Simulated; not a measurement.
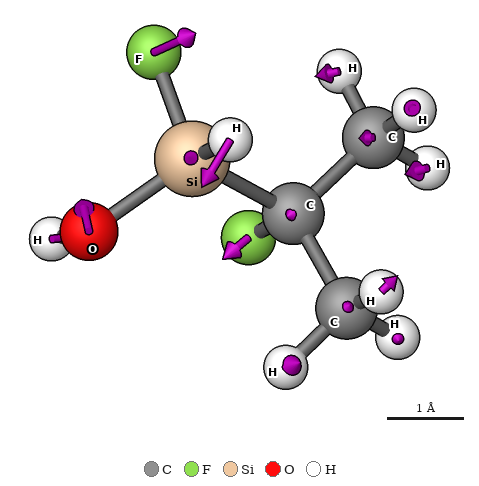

This is a relaxation of C3H8F2OSi. The starting structure is drawn; purple arrows show the displacements, at their true length. The two geometries are superimposed by the best rigid fit.

A ball-and-stick model, seen at a tilt.

The run prepares the start of a later molecular dynamics calculation, from a guessed geometry.

Computed with an electronic-structure code, RKS B3LYP-D4/STO-3G. Set-up: no spin polarisation; force threshold 0.02 eV/Å; at most 40 steps.

> What happened in the run?

The energy falls by 108.1 kJ/mol in 21 accepted moves (22 points after the start). Largest force component: 5.9 eV/Å at the start, 0.011 eV/Å at the end. The line search rejected the trial step at point 19 of the run, counted from 0. The forces were under the threshold at step 5 (counted from 0), but the run went on from there. The largest move after the best rigid fit is that of an H atom, 1.10 Å. By element the largest moves are H 1.10 Å, F 0.98 Å, O 0.81 Å, C 0.26 Å, Si 0.21 Å. Near-neighbour distances that change, for instance: C–F 1.317 → 1.449 Å, H–O 0.952 → 1.043 Å, C–H 1.047 → 1.101 Å, C–Si 1.892 → 1.942 Å. Among the angles between lasting bonds that change: Si–O–H 114.5° → 97.6°, C–Si–O 113.9° → 98.6°, O–Si–H 107.4° → 114.1°. Among other motions, groups turn about O–Si by about 60°, C–Si by about 45°.

Limits of the set-up: STO-3G is a minimal basis, so the numbers are rough.

Cost: the B3LYP-D4/STO-3G relaxation behind this (15 atoms in its input) took 1.8 min on one thread of Arm Neoverse V1, with a peak memory of 0.16 GiB. The command was `dft run input.yaml --threads 1 --pin off --max-ram 2048MiB --backend cpu --events-out ev --progress --plain --runs-dir out`. The host was shared with other jobs. The program was a development build.
